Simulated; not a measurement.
# 1T-BiTeBr 3 layers from above and from the side

1T-BiTeBr 3 layers; a = 4.280 Å in the plane. Cell and atoms were relaxed with PBE with D3(BJ) dispersion.

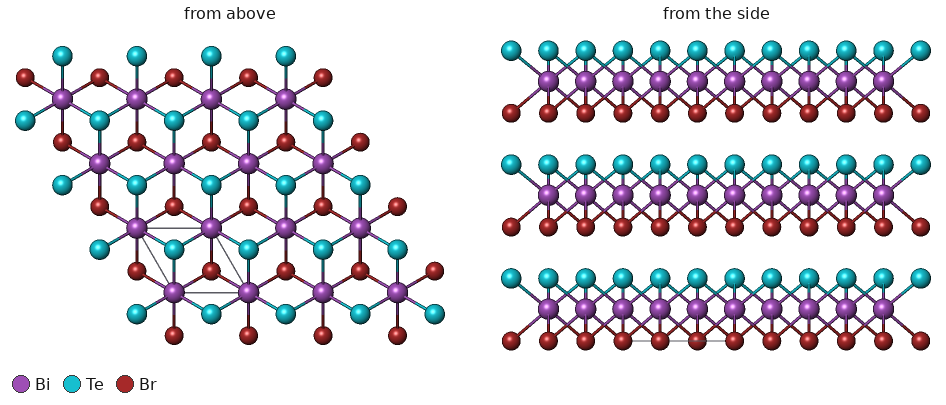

Three layers lie on one another. The gap between them, from the highest nuclei of one to the lowest of the next, measures 2.95 Å, and no bonds cross it. The closest atoms on its two sides are 3.85 Å apart. Each Bi has three Te and three Br neighbours, 3.03–3.08 Å away, at the corners of an octahedron. Seen from above, the upper and lower neighbours of Bi show at different places, turned by about 60°, which tells the octahedron from a prism.

Cost of the run (cell relaxation, PBE-D3(BJ), BiTeBr, 9 atoms, k-mesh 12×12×1, cutoff 420 eV): 4.4 min of wall time on 4 threads of Intel Xeon Platinum 8375C at 2.90GHz (Ice Lake), shared host.
